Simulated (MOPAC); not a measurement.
Run report: C₃H₄OSi, geometry relaxation

- system: C₃H₄OSi
- method: AM1, closed shell, COSMO solvent methanol (MOPAC 23.2.5)

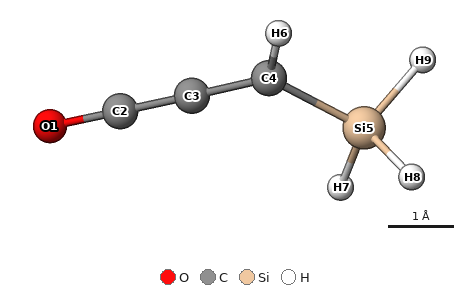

Figure 1. The input geometry (ball-and-stick view, seen at a tilt; atoms are numbered from 1 in the order of the input). Bond lengths as drawn: C–C 1.20 to 1.30 Å, C–H 1.08 Å, C–O 1.18 Å, C–Si 1.82 Å and H–Si 1.48 Å.

**The input (run.mop)**
```
AM1 GNORM=1 CYCLES=200 SHIFT=50 LBFGS EPS=32.6 PRECISE ITRY=50 AUX(PRECISION=6) THREADS=1


O   1.23069 1 -0.11633 1 -0.03955 1
C   2.40616 1 -0.12329 1 -0.04560 1
C   3.60905 1 -0.12701 1 -0.04884 1
C   4.90977 1 -0.11462 1 -0.03808 1
Si  5.86827 1 -1.27819 1 -1.04887 1
H   5.45951 1  0.58924 1  0.57338 1
H   4.97813 1 -2.17427 1 -1.82730 1
H   6.73876 1 -2.10173 1 -0.17459 1
H   6.73876 1 -0.52765 1 -1.98657 1
```

Launch command:
```bash
obabel -:"O=C=C=C[SiH3]" --gen3d -omop -xk "AM1 GNORM=1 CYCLES=200 SHIFT=50 LBFGS EPS=32.6 PRECISE ITRY=50 AUX(PRECISION=6) THREADS=1" -O run.mop
mopac run.mop
```

**Log**
```
MOPAC v23.2.5
AM1 CALCULATION RESULTS

 *  AM1        - The AM1 Hamiltonian to be used
 *  EPS=32.6   - USE COSMO IMPLICIT SOLVATION MODEL
 *  PRECISE    - TIGHTER CRITERIA TO BE USED
 *  LBFGS      - USE THE LBFGS GEOMETRY OPTIMIZER
 *  THREADS=1  - MULTI-THREADING NOT USED
 *  CYCLES=    - DO A MAXIMUM OF 200 STEPS
 *  GNORM      - EXIT WHEN GRADIENT NORM DROPS BELOW 1.000
 *  SHIFT      - A DAMPING FACTOR OF   50.00 DEFINED
 *  ITRY=      - DO A MAXIMUM OF    50 ITERATIONS FOR SCF
 *  AUX        - OUTPUT AUXILIARY INFORMATION
AM1 GNORM=1 CYCLES=200 SHIFT=50 LBFGS EPS=32.6 PRECISE ITRY=50 AUX(PRECISION=6) THREADS=1

   ATOM   CHEMICAL          X               Y               Z
  NUMBER   SYMBOL      (ANGSTROMS)     (ANGSTROMS)     (ANGSTROMS)

     1       O          1.23069000  *  -0.11633000  *  -0.03955000  *
     2       C          2.40616000  *  -0.12329000  *  -0.04560000  *
     3       C          3.60905000  *  -0.12701000  *  -0.04884000  *
     4       C          4.90977000  *  -0.11462000  *  -0.03808000  *
     5      Si          5.86827000  *  -1.27819000  *  -1.04887000  *
     6       H          5.45951000  *   0.58924000  *   0.57338000  *
     7       H          4.97813000  *  -2.17427000  *  -1.82730000  *
     8       H          6.73876000  *  -2.10173000  *  -0.17459000  *
     9       H          6.73876000  *  -0.52765000  *  -1.98657000  *

          CARTESIAN COORDINATES

    NO.       ATOM           X           Y           Z

     1         O          1.2307     -0.1163     -0.0396
     2         C          2.4062     -0.1233     -0.0456
     3         C          3.6090     -0.1270     -0.0488
     4         C          4.9098     -0.1146     -0.0381
     5        Si          5.8683     -1.2782     -1.0489
     6         H          5.4595      0.5892      0.5734
     7         H          4.9781     -2.1743     -1.8273
     8         H          6.7388     -2.1017     -0.1746
     9         H          6.7388     -0.5277     -1.9866

           Empirical Formula: C3 H4 O Si  =     9 atoms

      MOLECULAR POINT GROUP   :   Cs

      RHF CALCULATION, NO. OF DOUBLY OCCUPIED LEVELS = 13

          Geometry optimization using L-BFGS
 CYCLE:     1 TIME:   0.008 TIME LEFT:  2.00D  GRAD.:   205.170 HEAT:  28.80970
 CYCLE:     2 TIME:   0.008 TIME LEFT:  2.00D  GRAD.:   195.532 HEAT:  28.39861
 CYCLE:     3 TIME:   0.008 TIME LEFT:  2.00D  GRAD.:    58.584 HEAT:  22.92051
 CYCLE:     4 TIME:   0.008 TIME LEFT:  2.00D  GRAD.:   195.545 HEAT:  28.39851
 CYCLE:     5 TIME:   0.008 TIME LEFT:  2.00D  GRAD.:    58.586 HEAT:  22.92039
 CYCLE:     6 TIME:   0.008 TIME LEFT:  2.00D  GRAD.:    36.044 HEAT:  22.09225
 CYCLE:     7 TIME:   0.008 TIME LEFT:  2.00D  GRAD.:    27.147 HEAT:  21.76351
 CYCLE:     8 TIME:   0.008 TIME LEFT:  2.00D  GRAD.:    15.441 HEAT:  21.69186
 CYCLE:     9 TIME:   0.008 TIME LEFT:  2.00D  GRAD.:     7.114 HEAT:  21.66568
 CYCLE:    10 TIME:   0.008 TIME LEFT:  2.00D  GRAD.:     5.300 HEAT:  21.64927
 CYCLE:    11 TIME:   0.008 TIME LEFT:  2.00D  GRAD.:     5.357 HEAT:  21.63611
 CYCLE:    12 TIME:   0.000 TIME LEFT:  2.00D  GRAD.:     4.325 HEAT:  21.61824
 CYCLE:    13 TIME:   0.008 TIME LEFT:  2.00D  GRAD.:     5.368 HEAT:  21.61188
 CYCLE:    14 TIME:   0.008 TIME LEFT:  2.00D  GRAD.:     1.067 HEAT:  21.60586
 CYCLE:    15 TIME:   0.008 TIME LEFT:  2.00D  GRAD.:     0.748 HEAT:  21.60504

 -------------------------------------------------------------------------------
 AM1 GNORM=1 CYCLES=200 SHIFT=50 LBFGS EPS=32.6 PRECISE ITRY=50 AUX(PRECISION=6) THREADS=1

     HERBERTS TEST WAS SATISFIED IN BFGS
     SCF FIELD WAS ACHIEVED

                              AM1 CALCULATION

          FINAL HEAT OF FORMATION =         21.60504 KCAL/MOL =      90.39548 KJ/MOL
          VAN DER WAALS AREA      =        131.36 SQUARE ANGSTROMS

          DIELECTRIC ENERGY       =         -0.14565 EV
          COSMO AREA              =        131.36 SQUARE ANGSTROMS
          COSMO VOLUME            =        118.95 CUBIC ANGSTROMS

          GRADIENT NORM           =          0.74812          =       0.24937 PER ATOM
          IONIZATION POTENTIAL    =          9.147774 EV
          HOMO LUMO ENERGIES (EV) =         -9.148 -1.001
          NO. OF FILLED LEVELS    =         13
          MOLECULAR WEIGHT        =         84.1495         POINT GROUP:  Cs

          MOLECULAR DIMENSIONS (Angstroms)

            Atom       Atom       Distance
            H     9    O     1     5.89838
            H     7    H     6     3.64701
            H     8    O     1     2.32318

          SCF CALCULATIONS        =         17

          WALL-CLOCK TIME         =      0.125 SECONDS
          COMPUTATION TIME        =      0.099 SECONDS

   ATOM   CHEMICAL          X               Y               Z
  NUMBER   SYMBOL      (ANGSTROMS)     (ANGSTROMS)     (ANGSTROMS)

     1       O          1.17175213  *  -0.12015189  *  -0.04302430  *
     2       C          2.37042495  *  -0.11644752  *  -0.03957426  *
     3       C          3.64173748  *  -0.13253927  *  -0.05336299  *
     4       C          4.94017702  *  -0.13022465  *  -0.05145561  *
     5      Si          5.87443664  *  -1.27755691  *  -1.04862068  *
     6       H          5.48867800  *   0.59667687  *   0.57956253  *
     7       H          4.99654619  *  -2.15944562  *  -1.81417697  *
     8       H          6.72744319  *  -2.09529198  *  -0.18722034  *
     9       H          6.72790442  *  -0.53886902  *  -1.97814738  *

                             CARTESIAN COORDINATES

   1    O        1.171752126    -0.120151894    -0.043024297
   2    C        2.370424952    -0.116447519    -0.039574259
   3    C        3.641737477    -0.132539273    -0.053362987
   4    C        4.940177015    -0.130224650    -0.051455608
   5   Si        5.874436637    -1.277556910    -1.048620684
   6    H        5.488677995     0.596676869     0.579562529
   7    H        4.996546195    -2.159445624    -1.814176973
   8    H        6.727443186    -2.095291980    -0.187220342
   9    H        6.727904417    -0.538869020    -1.978147379

           Empirical Formula: C3 H4 O Si  =     9 atoms

      MOLECULAR POINT GROUP   :   Cs

                  EIGENVALUES
 -40.12441 -34.49330 -27.31653 -19.49196 -16.88682 -16.64195 -16.21205 -15.73966
 -13.51323 -12.92188 -12.12518 -10.94009  -9.14777  -1.00144   0.89265   1.51374
   1.58165   1.69496   2.12758   2.46058   2.84795   4.42287   5.46726   6.50289

              NET ATOMIC CHARGES AND DIPOLE CONTRIBUTIONS

  ATOM NO.   TYPE          CHARGE      No. of ELECS.   s-Pop       p-Pop
    1          O          -0.214343        6.2143     1.90261     4.31173
    2          C           0.327744        3.6723     1.18694     2.48532
    3          C          -0.407533        4.4075     1.16686     3.24068
    4          C          -0.181801        4.1818     1.26833     2.91347
    5         Si           0.888195        3.1118     0.82139     2.29042
    6          H           0.142192        0.8578     0.85781
    7          H          -0.192109        1.1921     1.19211
    8          H          -0.181398        1.1814     1.18140
    9          H          -0.180946        1.1809     1.18095
 DIPOLE           X         Y         Z       TOTAL
 POINT-CHG.     3.573    -0.443    -0.390     3.622
 HYBRID        -0.517     0.511     0.445     0.852
 SUM            3.057     0.068     0.055     3.058

          ATOMIC ORBITAL ELECTRON POPULATIONS

     Atom    s        px        py        pz
    1  O   1.90261   1.09385   1.63223   1.58565
    2  C   1.18694   0.86852   0.82688   0.78992
    3  C   1.16686   0.88683   1.19241   1.16144
    4  C   1.26833   0.96016   0.99889   0.95442
    5 Si   0.82139   0.76633   0.75567   0.76842
    6  H   0.85781
    7  H   1.19211
    8  H   1.18140
    9  H   1.18095

 *                    *
 * JOB ENDED NORMALLY *
 *                    *

 TOTAL JOB TIME:             0.12 SECONDS

 == MOPAC DONE ==
```

**Trajectory as extended XYZ (Å, eV, eV/Å), 11 of the 15 frames kept, from step=0 to step=14**
```
9
Properties=species:S:1:pos:R:3:forces:R:3 step=0 energy=1.24931
O     1.2307   -0.1163   -0.0396   -3.6808  -0.0209  -0.0184
C     2.4062   -0.1233   -0.0456   -3.6712   0.0527   0.0456
C     3.6090   -0.1270   -0.0488    7.0452   0.0167   0.0164
C     4.9098   -0.1146   -0.0381    0.1856  -0.8606  -0.7472
Si    5.8683   -1.2782   -1.0489   -0.0213  -0.0316  -0.0302
H     5.4595    0.5892    0.5734    0.3655   0.5683   0.4925
H     4.9781   -2.1743   -1.8273    0.2525   0.2442   0.2134
H     6.7388   -2.1017   -0.1746   -0.2381   0.2073  -0.2073
H     6.7388   -0.5276   -1.9866   -0.2374  -0.1761   0.2352
9
Properties=species:S:1:pos:R:3:forces:R:3 step=1 energy=1.23148
O     1.2298   -0.1163   -0.0396   -3.6408  -0.0209  -0.0184
C     2.4053   -0.1233   -0.0456   -3.4350   0.0519   0.0449
C     3.6107   -0.1270   -0.0488    6.6600   0.0150   0.0149
C     4.9098   -0.1148   -0.0383    0.2912  -0.8475  -0.7358
Si    5.8683   -1.2782   -1.0489   -0.0183  -0.0314  -0.0300
H     5.4596    0.5894    0.5735    0.3646   0.5595   0.4849
H     4.9782   -2.1742   -1.8273    0.2515   0.2429   0.2123
H     6.7387   -2.1017   -0.1746   -0.2370   0.2061  -0.2068
H     6.7387   -0.5277   -1.9865   -0.2363  -0.1757   0.2340
9
Properties=species:S:1:pos:R:3:forces:R:3 step=3 energy=1.23148
O     1.2298   -0.1163   -0.0396   -3.6412  -0.0209  -0.0184
C     2.4053   -0.1233   -0.0456   -3.4349   0.0520   0.0450
C     3.6107   -0.1270   -0.0488    6.6605   0.0150   0.0149
C     4.9098   -0.1148   -0.0383    0.2913  -0.8476  -0.7360
Si    5.8683   -1.2782   -1.0489   -0.0183  -0.0313  -0.0299
H     5.4596    0.5894    0.5735    0.3646   0.5595   0.4849
H     4.9782   -2.1742   -1.8273    0.2516   0.2430   0.2124
H     6.7387   -2.1017   -0.1746   -0.2371   0.2062  -0.2069
H     6.7387   -0.5277   -1.9865   -0.2364  -0.1758   0.2341
9
Properties=species:S:1:pos:R:3:forces:R:3 step=4 energy=0.99392
O     1.1981   -0.1165   -0.0397   -0.9014  -0.0269  -0.0236
C     2.3902   -0.1228   -0.0452   -0.8676   0.0454   0.0390
C     3.6455   -0.1270   -0.0488   -0.4135  -0.0205  -0.0164
C     4.9204   -0.1219   -0.0444    1.9173  -0.4737  -0.4104
Si    5.8683   -1.2785   -1.0491    0.1010  -0.0704  -0.0632
H     5.4630    0.5940    0.5775    0.3415   0.3384   0.2927
H     4.9805   -2.1720   -1.8253    0.2099   0.2005   0.1754
H     6.7365   -2.0998   -0.1766   -0.1942   0.1623  -0.1802
H     6.7365   -0.5293   -1.9844   -0.1930  -0.1551   0.1867
9
Properties=species:S:1:pos:R:3:forces:R:3 step=6 energy=0.94376
O     1.1733   -0.1172   -0.0403    0.7285  -0.0177  -0.0162
C     2.3787   -0.1217   -0.0443   -0.8407   0.0322   0.0285
C     3.6483   -0.1278   -0.0494   -0.1393  -0.0508  -0.0430
C     4.9453   -0.1322   -0.0534    0.0193   0.0394   0.0350
Si    5.8719   -1.2810   -1.0514    0.1176  -0.0793  -0.0707
H     5.4723    0.6023    0.5847    0.1601  -0.0009  -0.0018
H     4.9858   -2.1670   -1.8209    0.1163   0.1032   0.0911
H     6.7318   -2.0960   -0.1811   -0.0821   0.0549  -0.0915
H     6.7319   -0.5333   -1.9799   -0.0798  -0.0810   0.0686
9
Properties=species:S:1:pos:R:3:forces:R:3 step=7 energy=0.94065
O     1.1764   -0.1174   -0.0405   -0.2730  -0.0122  -0.0109
C     2.3726   -0.1213   -0.0439    0.4447   0.0227   0.0198
C     3.6461   -0.1283   -0.0499   -0.0224  -0.0491  -0.0416
C     4.9472   -0.1330   -0.0540   -0.3177   0.0893   0.0782
Si    5.8734   -1.2820   -1.0523    0.0643  -0.0310  -0.0284
H     5.4748    0.6032    0.5855    0.1107  -0.0588  -0.0520
H     4.9874   -2.1655   -1.8196    0.0891   0.0719   0.0638
H     6.7306   -2.0951   -0.1824   -0.0490   0.0246  -0.0634
H     6.7307   -0.5344   -1.9788   -0.0467  -0.0574   0.0345
9
Properties=species:S:1:pos:R:3:forces:R:3 step=8 energy=0.93951
O     1.1762   -0.1174   -0.0405   -0.0612  -0.0135  -0.0126
C     2.3744   -0.1213   -0.0439    0.0713   0.0253   0.0225
C     3.6460   -0.1285   -0.0500   -0.0073  -0.0453  -0.0382
C     4.9455   -0.1324   -0.0535   -0.1569   0.0625   0.0549
Si    5.8735   -1.2821   -1.0524    0.0532  -0.0205  -0.0190
H     5.4749    0.6028    0.5851    0.1090  -0.0487  -0.0433
H     4.9875   -2.1654   -1.8195    0.0879   0.0706   0.0625
H     6.7306   -2.0951   -0.1825   -0.0492   0.0253  -0.0618
H     6.7306   -0.5345   -1.9789   -0.0469  -0.0557   0.0350
9
Properties=species:S:1:pos:R:3:forces:R:3 step=10 energy=0.93823
O     1.1751   -0.1179   -0.0410    0.0409  -0.0145  -0.0134
C     2.3744   -0.1203   -0.0430   -0.1608   0.0257   0.0230
C     3.6444   -0.1300   -0.0513    0.0124  -0.0260  -0.0217
C     4.9423   -0.1311   -0.0524    0.0519   0.0193   0.0170
Si    5.8754   -1.2828   -1.0530   -0.0312   0.0603   0.0519
H     5.4792    0.6018    0.5842    0.0557  -0.0599  -0.0529
H     4.9907   -2.1628   -1.8172    0.0412   0.0224   0.0204
H     6.7287   -2.0941   -0.1848   -0.0061  -0.0112  -0.0166
H     6.7289   -0.5365   -1.9775   -0.0039  -0.0160  -0.0076
9
Properties=species:S:1:pos:R:3:forces:R:3 step=11 energy=0.93746
O     1.1738   -0.1186   -0.0416    0.0406  -0.0134  -0.0123
C     2.3730   -0.1191   -0.0419   -0.1304   0.0223   0.0198
C     3.6434   -0.1315   -0.0526    0.0152  -0.0055  -0.0042
C     4.9414   -0.1301   -0.0514    0.0366  -0.0260  -0.0210
Si    5.8754   -1.2813   -1.0517   -0.0390   0.0639   0.0548
H     5.4832    0.5996    0.5823    0.0406  -0.0209  -0.0196
H     4.9935   -2.1609   -1.8155    0.0126  -0.0013  -0.0006
H     6.7276   -2.0940   -0.1864    0.0110  -0.0222   0.0054
H     6.7279   -0.5380   -1.9771    0.0128   0.0033  -0.0223
9
Properties=species:S:1:pos:R:3:forces:R:3 step=13 energy=0.93692
O     1.1717   -0.1201   -0.0430   -0.0048  -0.0060  -0.0057
C     2.3704   -0.1165   -0.0396   -0.0154   0.0112   0.0102
C     3.6416   -0.1328   -0.0536    0.0123   0.0145   0.0135
C     4.9401   -0.1300   -0.0513   -0.0141  -0.0123  -0.0111
Si    5.8744   -1.2774   -1.0485    0.0078  -0.0066  -0.0058
H     5.4890    0.5965    0.5794    0.0020   0.0053   0.0038
H     4.9968   -2.1592   -1.8140   -0.0006  -0.0067  -0.0055
H     6.7273   -2.0952   -0.1875    0.0062  -0.0068   0.0082
H     6.7277   -0.5391   -1.9780    0.0066   0.0074  -0.0076
9
Properties=species:S:1:pos:R:3:forces:R:3 step=14 energy=0.93688
O     1.1718   -0.1202   -0.0430   -0.0060  -0.0053  -0.0051
C     2.3704   -0.1164   -0.0396   -0.0043   0.0104   0.0095
C     3.6417   -0.1325   -0.0534   -0.0014   0.0118   0.0111
C     4.9402   -0.1302   -0.0515   -0.0101  -0.0048  -0.0045
Si    5.8744   -1.2776   -1.0486    0.0086  -0.0069  -0.0061
H     5.4887    0.5967    0.5796    0.0025  -0.0008  -0.0015
H     4.9965   -2.1594   -1.8142    0.0027  -0.0041  -0.0032
H     6.7274   -2.0953   -0.1872    0.0038  -0.0049   0.0051
H     6.7279   -0.5389   -1.9781    0.0042   0.0046  -0.0053
```

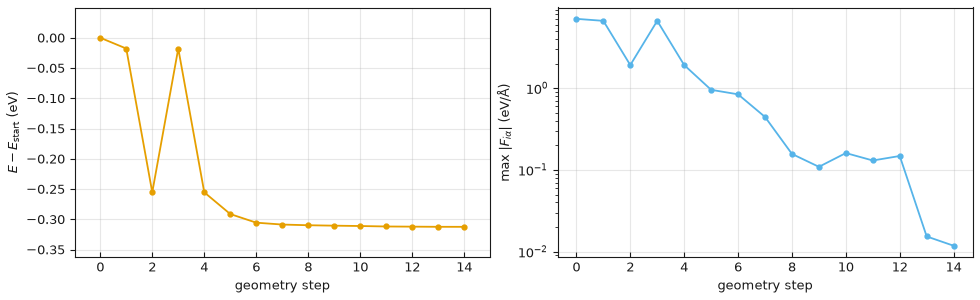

Figure 2. Progress of the relaxation, step by step (steps are counted from 0).

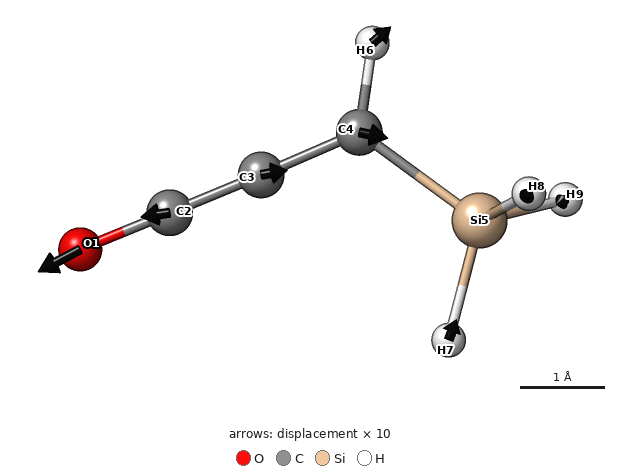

Figure 3. The starting structure with the displacements as black arrows, magnified 10 times (ball-and-stick view, seen at a tilt). The two geometries are laid on each other by the best rigid fit. Over 14 geometry steps the energy falls by 0.312 eV. Largest force component: 7 eV/Å at the start, 0.012 eV/Å at the end. The largest move after the best rigid fit is that of O1, 0.059 Å. Largest moves by element: O 0.059 Å, C 0.037 Å, H 0.031 Å, Si 0.006 Å. Among the contacts that change: C2–C3 1.203 → 1.271 Å, C4–Si5 1.815 → 1.784 Å, C4–H6 1.082 → 1.108 Å, O1–C2 1.176 → 1.199 Å. (Atoms are counted from 1 in the order of the input.)

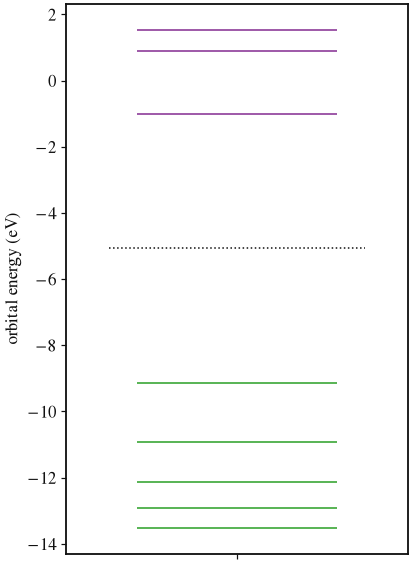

Figure 4. Orbital energies near the frontier; the dotted line parts filled from empty levels, and levels within 0.02 eV of each other stand side by side. Highest filled −9.15 eV, lowest empty −1.00 eV, 8.15 eV apart.

**Results in brief**

- outcome: converged
- heat of formation: 21.61 kcal/mol
- basis functions: 24
- largest force: 0.016 eV/Å
- HOMO: −9.15 eV
- LUMO: −1.00 eV
- dipole moment: 3.06 D
- hardware: 1 thread of Arm Neoverse N1, 16 GiB of memory available, shared host
- peak memory: 0.12 GiB

**Remarks**

Settings chosen away from the usual ones: itry; keyword; shift. MOPAC's energies along a path are heats of formation.
